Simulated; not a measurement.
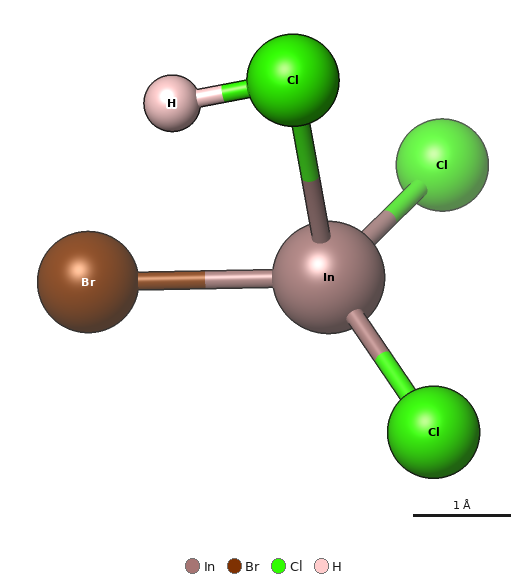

Figure 1. The input geometry (ball-and-stick view, seen at a tilt). Sticks mark near contacts. Bond lengths as drawn: Br–In 2.49 Å, Cl–H 1.30 Å and Cl–In 2.33 to 2.83 Å.

**Nudged elastic band of InHBrCl3**

System: InHBrCl3.
Method: RKS PBE0/def2-SVP.

One setting was made poor on purpose. It belongs to a series of runs on one base structure; here: band between the two ends.

The input:
```yaml
crystal:
  periodic: [false, false, false]
  atoms:
    - { symbol: In, position_ang: [-0.371928, -0.699069, 0.299676] }
    - { symbol: Br, position_ang: [2.11223, -0.890242, 0.171642] }
    - { symbol: Cl, position_ang: [-1.656899, -1.647517, -1.397267] }
    - { symbol: Cl, position_ang: [-1.352934, -0.196045, 2.352692] }
    - { symbol: H, position_ang: [1.25792, 1.530439, -0.691501] }
    - { symbol: Cl, position_ang: [0.011611, 1.902535, -0.73534] }
basis:
  gaussian: { orbitals: def2-SVP }
hamiltonian:
  xc: pbe0
neb:
  order_check: false
  images: 7
  f_tol: 0.2
  max_iterations: 21
  final_atoms:
    - { symbol: In, position_ang: [-0.82631154, -0.16663834, 0.13072328] }
    - { symbol: Br, position_ang: [2.09610986, -0.48466571, 0.01734523] }
    - { symbol: Cl, position_ang: [-1.53803843, -1.82047315, -1.34695297] }
    - { symbol: Cl, position_ang: [-1.23278175, -0.36522608, 2.41553445] }
    - { symbol: H, position_ang: [1.88692873, 0.84986655, -0.47964601] }
    - { symbol: Cl, position_ang: [-0.38590688, 1.98723773, -0.73710198] }
  initial_path:
    images:
      - { positions_ang: [[-0.371928, -0.699069, 0.299676], [2.11223, -0.890242, 0.171642], [-1.656899, -1.647517, -1.397267], [-1.352934, -0.196045, 2.352692], [1.25792, 1.530439, -0.691501], [0.011611, 1.902535, -0.73534]] }
      - { positions_ang: [[-0.45670574, -0.64881438, 0.28475498], [2.16946751, -0.8076399, 0.13710389], [-1.67953065, -1.68577742, -1.38337656], [-1.36793582, -0.23211445, 2.36929528], [1.31942691, 1.43603935, -0.65284387], [0.01527779, 1.93840781, -0.75503173]] }
      - { positions_ang: [[-0.54148348, -0.59855977, 0.26983397], [2.22670501, -0.72503779, 0.10256579], [-1.7021623, -1.72403784, -1.36948612], [-1.38293764, -0.26818391, 2.38589856], [1.38093382, 1.34163969, -0.61418673], [0.01894459, 1.97428061, -0.77472346]] }
      - { positions_ang: [[-0.62626122, -0.54830515, 0.25491295], [2.28394252, -0.64243569, 0.06802768], [-1.72479395, -1.76229826, -1.35559568], [-1.39793946, -0.30425336, 2.40250183], [1.44244073, 1.24724004, -0.5755296], [0.02261138, 2.01015342, -0.79441519]] }
      - { positions_ang: [[-0.71103896, -0.49805053, 0.23999194], [2.34118003, -0.55983359, 0.03348958], [-1.74742559, -1.80055868, -1.34170524], [-1.41294129, -0.34032281, 2.41910511], [1.50394764, 1.15284038, -0.53687246], [0.02627817, 2.04602623, -0.81410692]] }
      - { positions_ang: [[-0.7398571, -0.41519749, 0.21267477], [2.27991249, -0.54104162, 0.02945349], [-1.6950788, -1.8055373, -1.34301717], [-1.3679014, -0.34654863, 2.41821244], [1.59969291, 1.07709692, -0.52256585], [-0.07676809, 2.0313291, -0.79485569]] }
      - { positions_ang: [[-0.76867525, -0.33234444, 0.18535761], [2.21864495, -0.52224965, 0.0254174], [-1.64273201, -1.81051591, -1.3443291], [-1.32286152, -0.35277445, 2.41731978], [1.69543818, 1.00135346, -0.50825924], [-0.17981436, 2.01663198, -0.77560445]] }
      - { positions_ang: [[-0.79749339, -0.24949139, 0.15804045], [2.15737741, -0.50345768, 0.02138132], [-1.59038522, -1.81549453, -1.34564104], [-1.27782163, -0.35900026, 2.41642711], [1.79118346, 0.92561001, -0.49395263], [-0.28286062, 2.00193486, -0.75635322]] }
      - { positions_ang: [[-0.82631154, -0.16663834, 0.13072328], [2.09610986, -0.48466571, 0.01734523], [-1.53803843, -1.82047315, -1.34695297], [-1.23278175, -0.36522608, 2.41553445], [1.88692873, 0.84986655, -0.47964601], [-0.38590688, 1.98723773, -0.73710198]] }
```

Hardware: 2 threads of Intel Xeon @ 2.50GHz (Skylake/Cascade Lake), 189 GiB of memory available, shared host.

Launched with:
```bash
dft run input.yaml --threads 2 --pin off --max-ram 3072MiB --backend cpu --events-out ev --progress --plain --runs-dir out
```

What the program printed:
```
Engine: dft, x86_64-unknown-linux-gnu
Functional definition: PBE0
  parameter a = 0.25
  parameter kappa = 0.804
  parameter beta = 0.06672455060314922
  exchange = (1 - a)*pbe_x(kappa = kappa, mu = beta*pi^2/3) + a*exact_x
  correlation = pbe_c(beta = beta)
1252 factors; integrals over basis functions are off by at most 2.0e-4 eV
mean field evaluation 1: about -112766.9123 eV, gradient 2.2e1 eV
mean field evaluation 2: about -112766.0509 eV, gradient 2.9e1 eV
mean field evaluation 4: about -112768.3325 eV, gradient 5.0e-1 eV
mean field evaluation 8: about -112768.3620 eV, gradient 2.6e-2 eV
mean field -112768.36202069 eV, -4144.1608671194 hartree, gradient 7.3e-5 eV, S^2 0.000000; 0 other end points of the search recorded, 0 dependent functions left out
the calculation of the forces begins
reference -112768.36205528 eV, -4144.1608683905 hartree; 54, 54 occupied and 63, 63 virtual orbitals, 1252 factors
1254 factors; integrals over basis functions are off by at most 1.2e-3 eV
mean field evaluation 16: about -112766.5924 eV, gradient 2.3e1 eV
mean field -112768.17970510 eV, -4144.1541671448 hartree, gradient 3.9e-5 eV, S^2 0.000000; 0 other end points of the search recorded, 0 dependent functions left out
[... from here on the field's lines of each further geometry are left out, up to the last ...]
NEB iter   1: max|band force component| = 2.391e0 eV/Å  barrier→ = 1.2773 eV  barrier← = 1.0950 eV  Δτ_max = 0.2000 Å  (236 SCF iters)
NEB iter   2: max|band force component| = 1.581e0 eV/Å  barrier→ = 0.3944 eV  barrier← = 0.2121 eV  Δτ_max = 0.2000 Å  (203 SCF iters)
NEB iter   3: max|band force component| = 1.701e0 eV/Å  barrier→ = 0.4375 eV  barrier← = 0.2552 eV  Δτ_max = 0.0995 Å  (201 SCF iters)
NEB iter   4: max|band force component| = 5.587e-1 eV/Å  barrier→ = 0.2909 eV  barrier← = 0.1085 eV  Δτ_max = 0.0421 Å  (208 SCF iters)
the calculation of the forces begins
reference -112768.17234815 eV, -4144.1538967818 hartree; 54, 54 occupied and 63, 63 virtual orbitals, 1254 factors
1254 factors; integrals over basis functions are off by at most 6.8e-4 eV
mean field evaluation 448: about -112768.0787 eV, gradient 1.3e-1 eV
mean field -112768.07870778 eV, -4144.1504555619 hartree, gradient 6.0e-6 eV, S^2 0.000000; 1 other end points of the search recorded, 0 dependent functions left out
the calculation of the forces begins
reference -112768.07874272 eV, -4144.1504568459 hartree; 54, 54 occupied and 63, 63 virtual orbitals, 1254 factors
NEB iter   5: max|band force component| = 1.510e-1 eV/Å  barrier→ = 0.2833 eV  barrier← = 0.1010 eV  CI = image 5  Δτ_max = 0.0000 Å  (404 SCF iters)
```

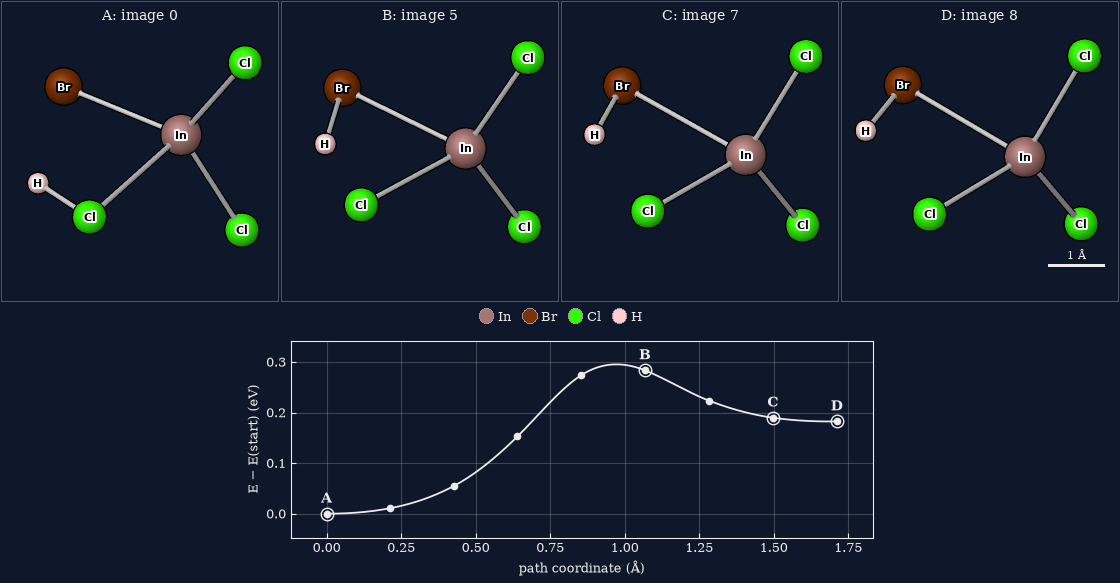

Figure 2. Images of the last band (counted from 0; ball-and-stick, seen at a tilt) above the energy along the path; the line is a cubic interpolation that uses the forces. The highest image is number 5, 0.283 eV above the start and 0.101 eV above the end (the climbing image); the end lies 0.182 eV above the start. The path is 1.71 Å long. The band converged in 5 iterations.

```
Total energy: -112768.07874272 eV, -4144.1504568459 hartree
Atom 0 at    -0.656185    -0.317062     0.176045 Å, force    -0.002976     0.047185    -0.015052 eV/Å
Atom 1 at     2.100157    -0.438222    -0.002302 Å, force    -0.059060     0.144356    -0.049365 eV/Å
Atom 2 at    -1.594030    -1.766509    -1.379724 Å, force     0.012269     0.003702    -0.012744 eV/Å
Atom 3 at    -1.289556    -0.295806     2.412196 Å, force     0.015773     0.009659     0.001964 eV/Å
Atom 4 at     1.463132     0.928544    -0.477982 Å, force     0.131453    -0.215410     0.071749 eV/Å
Atom 5 at    -0.023518     1.889155    -0.728332 Å, force    -0.097458     0.010508     0.003448 eV/Å
Dipole moment:     0.359394     0.070005    -0.056536 e Å
this run last wrote the band of iteration 5 to [file]
```

The last band as extended XYZ (Å, eV, eV/Å):
```
6
Properties=species:S:1:pos:R:3:forces:R:3 image=0 energy=-112768.36202
In   -0.3719   -0.6991    0.2997   -0.0010   0.0042  -0.0017
Br    2.1122   -0.8902    0.1716   -0.0044  -0.0003   0.0009
Cl   -1.6569   -1.6475   -1.3973    0.0024  -0.0001   0.0011
Cl   -1.3529   -0.1960    2.3527    0.0023  -0.0016  -0.0005
H     1.2579    1.5304   -0.6915    0.0005   0.0012  -0.0008
Cl    0.0116    1.9025   -0.7353    0.0003  -0.0035   0.0010
6
Properties=species:S:1:pos:R:3:forces:R:3 image=1 energy=-112768.35120
In   -0.4073   -0.6492    0.2830    0.0306  -0.0439   0.0163
Br    2.0970   -0.7734    0.1296   -0.0055  -0.0516   0.0197
Cl   -1.6520   -1.6681   -1.4022    0.0024   0.0236   0.0158
Cl   -1.3443   -0.2100    2.3704   -0.0020   0.0067  -0.0285
H     1.2553    1.3892   -0.6365   -0.1062   0.1019  -0.0321
Cl    0.0514    1.9117   -0.7444    0.0808  -0.0367   0.0089
6
Properties=species:S:1:pos:R:3:forces:R:3 image=2 energy=-112768.30735
In   -0.4534   -0.5865    0.2621    0.0880  -0.1196   0.0431
Br    2.0769   -0.6551    0.0870    0.0443  -0.1865   0.0671
Cl   -1.6432   -1.6931   -1.4050   -0.0101   0.0442   0.0144
Cl   -1.3313   -0.2278    2.3885   -0.0165   0.0239  -0.0410
H     1.2555    1.2598   -0.5862   -0.0316   0.1500  -0.0578
Cl    0.0954    1.9028   -0.7465   -0.0742   0.0880  -0.0258
6
Properties=species:S:1:pos:R:3:forces:R:3 image=3 energy=-112768.20945
In   -0.5177   -0.4980    0.2331    0.2228  -0.1870   0.0602
Br    2.0669   -0.5548    0.0490    0.0107  -0.2556   0.0980
Cl   -1.6254   -1.7197   -1.4047   -0.0362   0.0456  -0.0146
Cl   -1.3111   -0.2468    2.4036   -0.0375   0.0456  -0.0196
H     1.2797    1.1337   -0.5389   -0.2802   0.3339  -0.1130
Cl    0.1076    1.8858   -0.7421    0.1204   0.0175  -0.0110
6
Properties=species:S:1:pos:R:3:forces:R:3 image=4 energy=-112768.08838
In   -0.5924   -0.3984    0.2015    0.2103  -0.1033   0.0309
Br    2.0728   -0.4835    0.0190   -0.0608  -0.0450   0.0253
Cl   -1.6066   -1.7450   -1.3941   -0.0372   0.0198  -0.0414
Cl   -1.2957   -0.2710    2.4106   -0.0297   0.0444   0.0129
H     1.3518    1.0190   -0.5014   -0.2423   0.1461  -0.0441
Cl    0.0701    1.8790   -0.7357    0.1597  -0.0620   0.0164
6
Properties=species:S:1:pos:R:3:forces:R:3 image=5 energy=-112768.07871
In   -0.6562   -0.3171    0.1760   -0.0030   0.0472  -0.0151
Br    2.1002   -0.4382   -0.0023   -0.0591   0.1444  -0.0494
Cl   -1.5940   -1.7665   -1.3797    0.0123   0.0037  -0.0127
Cl   -1.2896   -0.2958    2.4122    0.0158   0.0097   0.0020
H     1.4631    0.9285   -0.4780    0.1315  -0.2154   0.0717
Cl   -0.0235    1.8892   -0.7283   -0.0975   0.0105   0.0034
6
Properties=species:S:1:pos:R:3:forces:R:3 image=6 energy=-112768.13854
In   -0.7147   -0.2523    0.1546   -0.1360   0.0219   0.0042
Br    2.1266   -0.4348   -0.0035    0.0171  -0.0304   0.0112
Cl   -1.5741   -1.7815   -1.3742    0.0339  -0.0050   0.0140
Cl   -1.2682   -0.3132    2.4141    0.0319  -0.0155  -0.0127
H     1.5841    0.8675   -0.4620    0.1581  -0.0289  -0.0027
Cl   -0.1537    1.9144   -0.7290   -0.1050   0.0579  -0.0140
6
Properties=species:S:1:pos:R:3:forces:R:3 image=7 energy=-112768.17231
In   -0.7793   -0.2012    0.1396   -0.0587  -0.0275   0.0162
Br    2.1236   -0.4607    0.0071   -0.0115  -0.0170   0.0078
Cl   -1.5527   -1.8022   -1.3631    0.0163  -0.0011   0.0118
Cl   -1.2456   -0.3388    2.4164    0.0138  -0.0100  -0.0103
H     1.7275    0.8533   -0.4668    0.0635   0.0038  -0.0075
Cl   -0.2735    1.9498   -0.7333   -0.0234   0.0518  -0.0180
6
Properties=species:S:1:pos:R:3:forces:R:3 image=8 energy=-112768.17971
In   -0.8263   -0.1666    0.1307   -0.0033   0.0010  -0.0005
Br    2.0961   -0.4847    0.0173    0.0004   0.0132  -0.0049
Cl   -1.5380   -1.8205   -1.3470    0.0022   0.0025   0.0004
Cl   -1.2328   -0.3652    2.4155    0.0016   0.0009  -0.0012
H     1.8869    0.8499   -0.4796   -0.0043  -0.0133   0.0051
Cl   -0.3859    1.9872   -0.7371    0.0034  -0.0043   0.0011
```

Key numbers:

```tsv
quantity	value
outcome	converged
highest image above the start	0.283 eV
highest image above the end	0.101 eV
wall time	6.5 min (CPU time 12 min)
peak memory	0.36 GiB
```

A deliberately poor setting: loose force. Whether the highest image is a saddle point, and of what order, was not checked.
